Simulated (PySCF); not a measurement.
# B3H6NO: spin-spin couplings at several levels of theory

Aim: compute the spin-spin couplings of B3H6NO (`BNBOB`) at several levels, and see how far they spread and what each costs.

Programs: PySCF 2.14.0, with density-fitted response routines of our own. Each step states its level of theory. These are calculated values for one molecule in the gas phase, unless marked as measured. Atoms are numbered from 0 throughout.

**1. The starting structure**

11 atoms, charge 0, multiplicity 1; geometry from: GFN2-xTB. The atoms were then displaced at random by about 0.01 Å, so the start is not that level's minimum.

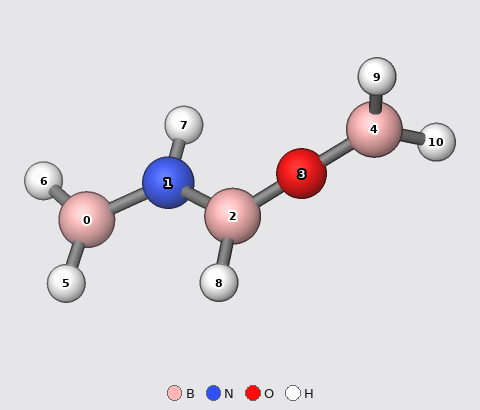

The starting geometry (boron pink, nitrogen blue, oxygen red, hydrogen white), atoms numbered.

**2. Relaxing the molecule at PBE0-D3(BJ)/def2-SVP**

Job settings and geometry (Å):

```
{"job": {"xc": "PBE0", "basis": "def2-SVP", "d3": "d3bj", "grid": 1, "shake": 0.01, "kind": "geom"}, "charge": 0, "multiplicity": 1}
B      2.361660     0.072330     0.701380
N      0.960450     0.295900     0.548160
B     -0.052800    -0.611800     0.049220
O     -1.253270    -0.225400    -0.007190
B     -2.520000     0.170780    -0.066740
H      2.790640    -0.930540     0.388630
H      3.016490     0.961810     1.122180
H      0.617210     1.210130     0.817670
H      0.275260    -1.683410    -0.267250
H     -2.919950     0.706300    -1.023770
H     -3.237580     0.008070     0.881730
```

Started as:

```console
$ OMP_NUM_THREADS=1 python probes_run.py task.json out
```

One launch serves the whole session: the jobs run in the order shown.

Standard output:

```text
step   0  E = -207.84763523  max force = 0.088150
step   1  E = -207.85902190  max force = 0.021287
step   2  E = -207.85972912  max force = 0.011802
step   3  E = -207.85995045  max force = 0.002270
step   4  E = -207.85997160  max force = 0.002760
step   5  E = -207.86000596  max force = 0.001593
step   6  E = -207.86002729  max force = 0.000776
step   7  E = -207.86003586  max force = 0.000538
step   8  E = -207.86003872  max force = 0.000594
step   9  E = -207.86004174  max force = 0.000394
optimisation converged
```

Wall time 26 s (1 thread of Arm Neoverse V1, shared host); peak memory 0.4 GiB.

Along the way:

| step | energy from step 0 (eV) | largest force component (eV/Å) |
| --- | --- | --- |
| 0 | 0.0000 | 4.5329 |
| 1 | -0.3098 | 1.0946 |
| 2 | -0.3291 | 0.6069 |
| 3 | -0.3351 | 0.1167 |
| 4 | -0.3357 | 0.1419 |
| 5 | -0.3366 | 0.0819 |
| 6 | -0.3372 | 0.0399 |
| 7 | -0.3374 | 0.0277 |
| 8 | -0.3375 | 0.0305 |
| 9 | -0.3376 | 0.0203 |

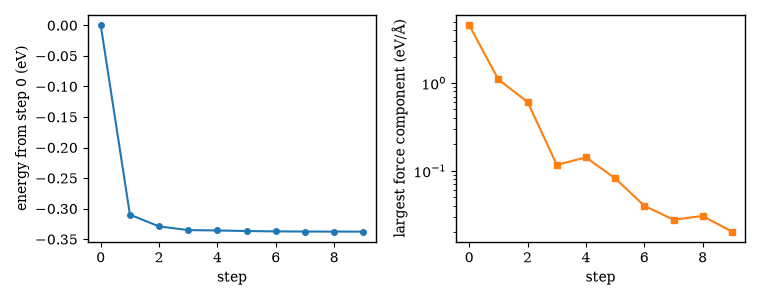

Energy and largest force along the relaxation.

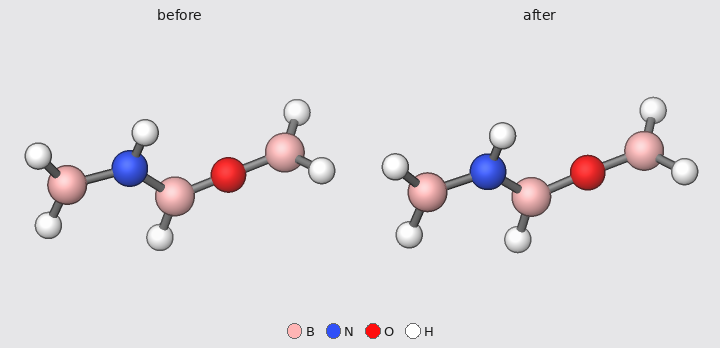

Before and after, at one scale.

Distances of close pairs at the start and the end, largest changes first:

| bond | before (Å) | after (Å) | change (Å) |
| --- | --- | --- | --- |
| B2–O3 | 1.262 | 1.347 | +0.084 |
| B0–H5 | 1.135 | 1.207 | +0.073 |
| B4–H9 | 1.167 | 1.211 | +0.044 |
| B2–H8 | 1.165 | 1.205 | +0.041 |
| B0–H6 | 1.182 | 1.209 | +0.027 |
| N1–B2 | 1.449 | 1.431 | -0.018 |
| B0–N1 | 1.427 | 1.411 | -0.016 |
| B4–H10 | 1.200 | 1.212 | +0.011 |

The next job starts from the end point, and lists it.

| at the end point | value |
| --- | --- |
| point group (found at 0.08 Å tolerance) | Cs |
| rotational constants (GHz, main isotopes) | 31.398, 2.288, 2.174 |
| dipole moment (D) | 1.09 |

**3. Indirect couplings: LDA/pcJ-1**

Job settings and geometry (Å):

```
{"job": {"kind": "j", "xc": "LDA", "basis": "pcJ-1"}, "charge": 0, "multiplicity": 1}
B      2.381384     0.108297     0.569341
N      0.995788     0.367326     0.508295
B     -0.013405    -0.561166     0.097999
O     -1.305065    -0.180423     0.090939
B     -2.603296     0.120784     0.066350
H      2.786885    -0.983258     0.250148
H      3.132275     0.980565     0.939221
H      0.674377     1.292237     0.781610
H      0.280785    -1.679212    -0.242352
H     -3.076004     0.589978    -0.945529
H     -3.266656    -0.072889     1.061468
```

Method: LDA/pcJ-1 indirect spin-spin coupling, non-relativistic, gas phase.

Standard output:

```text
coarse grid: 9128 points
cycle   1  E = -206.2417765198  dE =  2.419e-01  |g| = 7.534e-01  |ddm| = 2.588e+00
cycle   2  E = -205.7264229365  dE =  5.154e-01  |g| = 1.770e+00  |ddm| = 1.424e+00
cycle   3  E = -206.3349189311  dE = -6.085e-01  |g| = 2.547e-01  |ddm| = 1.115e+00
cycle   4  E = -206.3477059878  dE = -1.279e-02  |g| = 1.171e-01  |ddm| = 2.300e-01
cycle   5  E = -206.3500164956  dE = -2.311e-03  |g| = 4.953e-02  |ddm| = 8.615e-02
cycle   6  E = -206.3505618162  dE = -5.453e-04  |g| = 1.101e-02  |ddm| = 3.539e-02
cycle   7  E = -206.3505902986  dE = -2.848e-05  |g| = 2.702e-03  |ddm| = 9.088e-03
cycle   8  E = -206.3505923820  dE = -2.083e-06  |g| = 4.628e-04  |ddm| = 2.925e-03
final grid: 88056 points
cycle   9  E = -206.4049005169  dE = -1.396e-04  |g| = 6.477e-03  |ddm| = 1.595e-02
cycle  10  E = -206.4048806442  dE =  1.987e-05  |g| = 1.131e-02  |ddm| = 9.473e-03
cycle  11  E = -206.4049064479  dE = -2.580e-05  |g| = 1.560e-03  |ddm| = 7.078e-03
cycle  12  E = -206.4049068924  dE = -4.445e-07  |g| = 5.307e-04  |ddm| = 1.133e-03
cycle  13  E = -206.4049069597  dE = -6.731e-08  |g| = 1.717e-04  |ddm| = 4.251e-04
cycle  14  E = -206.4049069653  dE = -5.616e-09  |g| = 2.812e-05  |ddm| = 1.133e-04
cycle  15  E = -206.4049069655  dE = -1.653e-10  |g| = 7.775e-06  |ddm| = 2.508e-05
converged SCF energy = -206.4049069655

Indirect spin-spin couplings (Hz)
  i      j    bonds     total        FC       PSO       DSO        SD
  0 B    1 N    1    -16.822   -19.866     3.332    -0.062    -0.227
  0 B    2 B    2      5.013     5.079    -0.011    -0.106     0.051
  0 B    3 O    3     -3.377    -2.965    -0.235     0.059    -0.236
  0 B    5 H    1    113.069   113.261    -1.193     0.547     0.454
  0 B    6 H    1    110.000   110.196    -1.155     0.518     0.441
  0 B    7 H    2     -1.505    -0.028    -0.478    -0.907    -0.093
  0 B    8 H    3      2.900     3.096    -0.077    -0.096    -0.023
  1 N    2 B    1    -20.129   -22.075     2.204    -0.104    -0.154
  1 N    3 O    2     -0.177     0.295    -0.546    -0.002     0.076
  1 N    4 B    3     -0.083    -0.107    -0.027     0.044     0.006
  1 N    5 H    2     -3.299    -3.889     0.496     0.088     0.006
  1 N    6 H    2     -1.869    -2.376     0.421     0.097    -0.012
  1 N    7 H    1    -60.928   -57.804    -2.480    -0.304    -0.340
  1 N    8 H    2     -9.187    -9.491     0.230     0.073     0.001
  1 N    9 H    4      0.372     0.343    -0.059     0.078     0.010
  1 N   10 H    4      0.373     0.344    -0.059     0.078     0.010
  2 B    3 O    1    -21.723   -26.385     5.228    -0.135    -0.431
  2 B    4 B    2      5.320     5.612     0.005    -0.356     0.059
  2 B    5 H    3      6.763     6.873    -0.176     0.065     0.001
  2 B    6 H    3      9.022     9.093     0.427    -0.485    -0.013
  2 B    7 H    2     -1.833    -1.016    -0.094    -0.644    -0.080
  2 B    8 H    1    137.644   137.282    -1.219     1.107     0.474
  2 B    9 H    3      0.408     0.433     0.473    -0.525     0.027
  2 B   10 H    3      0.357     0.381     0.469    -0.521     0.028
  3 O    4 B    1    -15.770   -22.491     7.211    -0.087    -0.403
  3 O    6 H    4     -0.778    -0.782    -0.127     0.131         -
  3 O    7 H    3     -2.486    -2.809     0.355    -0.032         -
  3 O    8 H    2    -10.039   -10.651     0.500     0.112         -
  3 O    9 H    2     -5.031    -6.061     0.889     0.140         -
  3 O   10 H    2     -4.923    -5.951     0.888     0.140         -
  4 B    8 H    3      0.406     0.463     0.493    -0.576     0.026
  4 B    9 H    1    123.308   123.325    -1.162     0.642     0.503
  4 B   10 H    1    123.181   123.197    -1.161     0.642     0.503
  5 H    6 H    2      8.171     8.235     1.934    -1.998         -
  5 H    7 H    3     11.374    11.753     2.670    -3.050         -
  5 H    9 H    6     -0.244    -0.168     0.550    -0.626         -
  5 H   10 H    6     -0.244    -0.169     0.547    -0.622         -
  6 H    7 H    3      7.276     7.618     0.068    -0.410         -
  6 H    8 H    4     -0.235    -0.127     1.091    -1.199         -
  6 H    9 H    6     -0.286    -0.217     0.519    -0.587         -
  6 H   10 H    6     -0.286    -0.218     0.515    -0.584         -
  7 H    8 H    3      6.941     7.149     2.785    -2.993         -
  8 H    9 H    4     -1.713    -1.589     0.929    -1.052         -
  8 H   10 H    4     -1.715    -1.592     0.924    -1.048         -
  9 H   10 H    2     13.618    13.632     1.990    -2.004         -
```

It took 13 s on 1 thread of Arm Neoverse V1, shared host; peak memory 0.6 GiB.

Couplings of 1 Hz or more, nine at most for each number of bonds, with means over like pairs (isotopes 11B, 1H, 15N, 17O):

| pair | bonds | J (Hz) | Fermi contact (Hz) | dihedral (°) |
| --- | --- | --- | --- | --- |
| B2–H8 | 1 | 137.6 | 137.3 | – |
| B4–H9 | 1 | 123.2 | 123.3 | – |
| B0–H5 | 1 | 111.5 | 111.7 | – |
| N1–H7 | 1 | -60.9 | -57.8 | – |
| B2–O3 | 1 | -21.7 | -26.4 | – |
| N1–B2 | 1 | -20.1 | -22.1 | – |
| B0–N1 | 1 | -16.8 | -19.9 | – |
| O3–B4 | 1 | -15.8 | -22.5 | – |
| H9–H10 | 2 | 13.6 | 13.6 | – |
| O3–H8 | 2 | -10.0 | -10.7 | – |
| N1–H8 | 2 | -9.2 | -9.5 | – |
| H5–H6 | 2 | 8.2 | 8.2 | – |
| B2–B4 | 2 | 5.3 | 5.6 | – |
| B0–B2 | 2 | 5.0 | 5.1 | – |
| O3–H9 | 2 | -5.0 | -6.0 | – |
| N1–H5 | 2 | -2.6 | -3.1 | – |
| B2–H7 | 2 | -1.8 | -1.0 | – |
| H5–H7 | 3 | 9.3 | 9.7 | – |
| B2–H5 | 3 | 7.9 | 8.0 | – |
| H7–H8 | 3 | 6.9 | 7.1 | 180 |
| B0–O3 | 3 | -3.4 | -3.0 | 180 |
| B0–H8 | 3 | 2.9 | 3.1 | 0 |
| O3–H7 | 3 | -2.5 | -2.8 | 0 |
| H8–H9 | 4 | -1.7 | -1.6 | – |

The spin-dipole term was solved for some atoms only; pairs without it lack that part.

The response was solved for the nuclei of B, H, N alone, so couplings that need other nuclei can be missing.

Quadrupole couplings from the field gradients of the same density:

| atom | isotope | eQq/h (MHz) | η |
| --- | --- | --- | --- |
| O3 | 17O | -5.044 | 0.49 |
| B0 | 11B | 4.307 | 0.19 |
| B4 | 11B | 4.024 | 0.53 |
| B2 | 11B | 2.962 | 0.66 |
| N1 | 14N | 1.356 | 0.19 |

**4. Spin-spin couplings: PBE/pcJ-1**

The job, as its differences from that of step 3:

```diff
@@ -1,2 +1,2 @@
-{"job": {"kind": "j", "xc": "LDA", "basis": "pcJ-1"}, "charge": 0, "multiplicity": 1}
+{"job": {"kind": "j", "xc": "PBE", "basis": "pcJ-1"}, "charge": 0, "multiplicity": 1}
 B      2.381384     0.108297     0.569341
```

With the program's defaults for keys left out, this is: PBE/pcJ-1 indirect spin-spin coupling, non-relativistic, gas phase.

Standard output:

```text
coarse grid: 9128 points
cycle   1  E = -207.8330105077  dE =  2.637e-01  |g| = 7.457e-01  |ddm| = 2.597e+00
cycle   2  E = -207.3497986522  dE =  4.832e-01  |g| = 1.719e+00  |ddm| = 1.421e+00
cycle   3  E = -207.9253988396  dE = -5.756e-01  |g| = 2.478e-01  |ddm| = 1.111e+00
cycle   4  E = -207.9378205420  dE = -1.242e-02  |g| = 1.060e-01  |ddm| = 2.174e-01
cycle   5  E = -207.9397013177  dE = -1.881e-03  |g| = 4.601e-02  |ddm| = 8.079e-02
cycle   6  E = -207.9401769777  dE = -4.757e-04  |g| = 1.038e-02  |ddm| = 3.340e-02
cycle   7  E = -207.9402025984  dE = -2.562e-05  |g| = 2.377e-03  |ddm| = 8.424e-03
cycle   8  E = -207.9402041885  dE = -1.590e-06  |g| = 4.177e-04  |ddm| = 2.530e-03
final grid: 88056 points
cycle   9  E = -207.9878447397  dE = -1.351e-04  |g| = 1.606e-02  |ddm| = 2.121e-02
cycle  10  E = -207.9876641110  dE =  1.806e-04  |g| = 3.480e-02  |ddm| = 2.542e-02
cycle  11  E = -207.9878906095  dE = -2.265e-04  |g| = 3.018e-03  |ddm| = 1.839e-02
cycle  12  E = -207.9878924989  dE = -1.889e-06  |g| = 1.278e-03  |ddm| = 3.368e-03
cycle  13  E = -207.9878927803  dE = -2.814e-07  |g| = 5.033e-04  |ddm| = 9.377e-04
cycle  14  E = -207.9878928352  dE = -5.498e-08  |g| = 4.243e-05  |ddm| = 3.132e-04
cycle  15  E = -207.9878928357  dE = -4.256e-10  |g| = 1.425e-05  |ddm| = 5.006e-05
converged SCF energy = -207.9878928357

Indirect spin-spin couplings (Hz)
  i      j    bonds     total        FC       PSO       DSO        SD
  0 B    1 N    1    -20.872   -23.713     3.163    -0.062    -0.260
  0 B    2 B    2      4.583     4.640    -0.008    -0.106     0.056
  0 B    3 O    3     -3.611    -3.191    -0.231     0.059    -0.249
  0 B    5 H    1    137.017   137.100    -1.146     0.541     0.523
  0 B    6 H    1    132.974   133.068    -1.111     0.513     0.504
  0 B    7 H    2     -2.884    -1.455    -0.426    -0.908    -0.095
  0 B    8 H    3      2.778     2.969    -0.074    -0.096    -0.022
  0 B    9 H    5      0.200     0.229     0.230    -0.261     0.001
  0 B   10 H    5      0.201     0.230     0.229    -0.259     0.001
  1 N    2 B    1    -24.086   -25.947     2.124    -0.104    -0.160
  1 N    3 O    2      0.320     0.791    -0.530    -0.002     0.062
  1 N    4 B    3     -0.322    -0.347    -0.027     0.044     0.008
  1 N    5 H    2     -3.528    -4.094     0.475     0.088     0.004
  1 N    6 H    2     -1.766    -2.254     0.406     0.097    -0.016
  1 N    7 H    1    -68.736   -65.642    -2.496    -0.305    -0.293
  1 N    8 H    2    -10.271   -10.569     0.224     0.073     0.000
  1 N    9 H    4      0.396     0.367    -0.060     0.078     0.011
  1 N   10 H    4      0.397     0.368    -0.060     0.078     0.011
  2 B    3 O    1    -25.946   -30.314     4.977    -0.136    -0.474
  2 B    4 B    2      6.001     6.221     0.069    -0.356     0.066
  2 B    5 H    3      6.759     6.866    -0.174     0.064     0.003
  2 B    6 H    3      9.995    10.062     0.435    -0.485    -0.017
  2 B    7 H    2     -2.685    -1.873    -0.083    -0.645    -0.084
  2 B    8 H    1    165.002   164.564    -1.205     1.098     0.545
  2 B    9 H    3      1.538     1.555     0.479    -0.526     0.030
  2 B   10 H    3      1.481     1.498     0.474    -0.521     0.030
  3 O    4 B    1    -20.400   -26.567     6.744    -0.088    -0.488
  3 O    6 H    4     -0.847    -0.848    -0.130     0.131         -
  3 O    7 H    3     -2.526    -2.843     0.350    -0.032         -
  3 O    8 H    2    -11.000   -11.598     0.485     0.113         -
  3 O    9 H    2     -5.812    -6.808     0.855     0.140         -
  3 O   10 H    2     -5.691    -6.686     0.854     0.140         -
  4 B    6 H    5      0.185     0.208     0.244    -0.272     0.005
  4 B    8 H    3      1.749     1.792     0.505    -0.577     0.029
  4 B    9 H    1    147.938   147.844    -1.121     0.636     0.579
  4 B   10 H    1    147.770   147.676    -1.121     0.637     0.578
  5 H    6 H    2      8.939     9.008     1.936    -2.004         -
  5 H    7 H    3     13.997    14.367     2.683    -3.053         -
  5 H    8 H    4      0.226     0.217    -0.847     0.856         -
  5 H    9 H    6     -0.283    -0.209     0.551    -0.626         -
  5 H   10 H    6     -0.284    -0.210     0.548    -0.623         -
  6 H    7 H    3      8.368     8.708     0.072    -0.412         -
  6 H    8 H    4     -0.206    -0.100     1.093    -1.199         -
  6 H    9 H    6     -0.351    -0.284     0.520    -0.587         -
  6 H   10 H    6     -0.352    -0.285     0.517    -0.584         -
  7 H    8 H    3      8.814     9.020     2.791    -2.997         -
  8 H    9 H    4     -2.375    -2.253     0.932    -1.053         -
  8 H   10 H    4     -2.379    -2.258     0.927    -1.049         -
  9 H   10 H    2     16.837    16.856     1.990    -2.009         -
```

Wall time 18 s (1 thread of Arm Neoverse V1, shared host); peak memory 0.57 GiB.

Key values: J(B2,H8) 165.0 Hz, J(B4,H9) 147.9 Hz, J(B0,H5) 135.0 Hz (means over like pairs).

**5. Spin-spin couplings: KT2/pcJ-1**

The job, as its differences from that of step 4:

```diff
@@ -1,2 +1,2 @@
-{"job": {"kind": "j", "xc": "PBE", "basis": "pcJ-1"}, "charge": 0, "multiplicity": 1}
+{"job": {"kind": "j", "xc": "KT2", "basis": "pcJ-1"}, "charge": 0, "multiplicity": 1}
 B      2.381384     0.108297     0.569341
```

With the program's defaults for keys left out, this is: KT2/pcJ-1 indirect spin-spin coupling, non-relativistic, gas phase.

Standard output:

```text
coarse grid: 9128 points
cycle   1  E = -211.6338477756  dE =  2.959e-01  |g| = 8.051e-01  |ddm| = 2.580e+00
cycle   2  E = -211.0667265035  dE =  5.671e-01  |g| = 1.816e+00  |ddm| = 1.510e+00
cycle   3  E = -211.7417955610  dE = -6.751e-01  |g| = 2.457e-01  |ddm| = 1.207e+00
cycle   4  E = -211.7542796467  dE = -1.248e-02  |g| = 1.106e-01  |ddm| = 2.332e-01
cycle   5  E = -211.7565096906  dE = -2.230e-03  |g| = 4.200e-02  |ddm| = 8.498e-02
cycle   6  E = -211.7569161991  dE = -4.065e-04  |g| = 1.100e-02  |ddm| = 3.344e-02
cycle   7  E = -211.7569449577  dE = -2.876e-05  |g| = 2.332e-03  |ddm| = 8.858e-03
cycle   8  E = -211.7569464402  dE = -1.483e-06  |g| = 5.822e-04  |ddm| = 2.841e-03
final grid: 88056 points
cycle   9  E = -211.7838555860  dE = -5.521e-04  |g| = 1.309e-02  |ddm| = 2.974e-02
cycle  10  E = -211.7838305961  dE =  2.499e-05  |g| = 1.485e-02  |ddm| = 1.623e-02
cycle  11  E = -211.7838669135  dE = -3.632e-05  |g| = 6.347e-03  |ddm| = 1.296e-02
cycle  12  E = -211.7838744420  dE = -7.528e-06  |g| = 1.464e-03  |ddm| = 3.965e-03
cycle  13  E = -211.7838749237  dE = -4.817e-07  |g| = 5.344e-04  |ddm| = 1.182e-03
cycle  14  E = -211.7838749825  dE = -5.873e-08  |g| = 1.026e-04  |ddm| = 3.793e-04
cycle  15  E = -211.7838749846  dE = -2.100e-09  |g| = 3.219e-05  |ddm| = 8.236e-05
cycle  16  E = -211.7838749849  dE = -3.160e-10  |g| = 3.913e-06  |ddm| = 3.460e-05
converged SCF energy = -211.7838749849

Indirect spin-spin couplings (Hz)
  i      j    bonds     total        FC       PSO       DSO        SD
  0 B    1 N    1    -15.859   -18.425     2.901    -0.062    -0.274
  0 B    2 B    2      4.326     4.416    -0.013    -0.106     0.030
  0 B    3 O    3     -3.149    -2.759    -0.219     0.059    -0.229
  0 B    5 H    1    143.183   143.301    -1.068     0.528     0.423
  0 B    6 H    1    139.640   139.766    -1.035     0.499     0.410
  0 B    7 H    2     -2.726    -1.361    -0.349    -0.911    -0.105
  0 B    8 H    3      2.545     2.728    -0.061    -0.096    -0.026
  1 N    2 B    1    -19.203   -20.887     1.963    -0.104    -0.175
  1 N    3 O    2     -0.340     0.111    -0.534    -0.002     0.085
  1 N    4 B    3     -0.092    -0.118    -0.027     0.044     0.009
  1 N    5 H    2     -4.210    -4.760     0.455     0.089     0.007
  1 N    6 H    2     -2.003    -2.473     0.385     0.098    -0.013
  1 N    7 H    1    -73.597   -70.495    -2.449    -0.299    -0.355
  1 N    8 H    2    -12.825   -13.113     0.214     0.074     0.000
  1 N    9 H    4      0.512     0.483    -0.061     0.079     0.011
  1 N   10 H    4      0.514     0.485    -0.060     0.078     0.011
  2 B    3 O    1    -16.329   -20.305     4.582    -0.136    -0.470
  2 B    4 B    2      3.649     3.824     0.111    -0.357     0.071
  2 B    5 H    3      7.038     7.141    -0.165     0.063    -0.000
  2 B    6 H    3     11.660    11.721     0.437    -0.486    -0.012
  2 B    7 H    2     -3.536    -2.762    -0.041    -0.648    -0.084
  2 B    8 H    1    177.054   176.677    -1.164     1.083     0.457
  2 B    9 H    3      0.793     0.814     0.481    -0.527     0.026
  2 B   10 H    3      0.716     0.736     0.477    -0.523     0.026
  3 O    4 B    1    -10.603   -16.224     6.199    -0.088    -0.489
  3 O    6 H    4     -1.121    -1.120    -0.132     0.131         -
  3 O    7 H    3     -2.458    -2.775     0.349    -0.032         -
  3 O    8 H    2    -12.987   -13.557     0.456     0.113         -
  3 O    9 H    2     -6.627    -7.581     0.813     0.141         -
  3 O   10 H    2     -6.473    -7.426     0.812     0.141         -
  4 B    6 H    5      0.197     0.220     0.245    -0.272     0.004
  4 B    8 H    3      0.810     0.856     0.508    -0.578     0.025
  4 B    9 H    1    156.782   156.745    -1.061     0.621     0.477
  4 B   10 H    1    156.575   156.538    -1.060     0.622     0.476
  5 H    6 H    2     11.858    11.927     1.954    -2.023         -
  5 H    7 H    3     18.466    18.831     2.700    -3.065         -
  5 H    8 H    4     -0.220    -0.229    -0.845     0.853         -
  5 H    9 H    6     -0.350    -0.274     0.552    -0.628         -
  5 H   10 H    6     -0.351    -0.276     0.549    -0.625         -
  6 H    7 H    3     10.008    10.353     0.076    -0.421         -
  6 H    8 H    4     -0.522    -0.415     1.097    -1.204         -
  6 H    9 H    6     -0.437    -0.369     0.521    -0.589         -
  6 H   10 H    6     -0.438    -0.371     0.518    -0.586         -
  7 H    8 H    3     11.398    11.604     2.802    -3.008         -
  8 H    9 H    4     -3.009    -2.886     0.935    -1.058         -
  8 H   10 H    4     -3.015    -2.892     0.931    -1.054         -
  9 H   10 H    2     23.893    23.915     2.007    -2.028         -
```

It took 19 s on 1 thread of Arm Neoverse V1, shared host; peak memory 0.58 GiB.

This run: J(B2,H8) 177.1 Hz, J(B4,H9) 156.7 Hz, J(B0,H5) 141.4 Hz (means over like pairs).

(Part 1 of 3 ends here.)
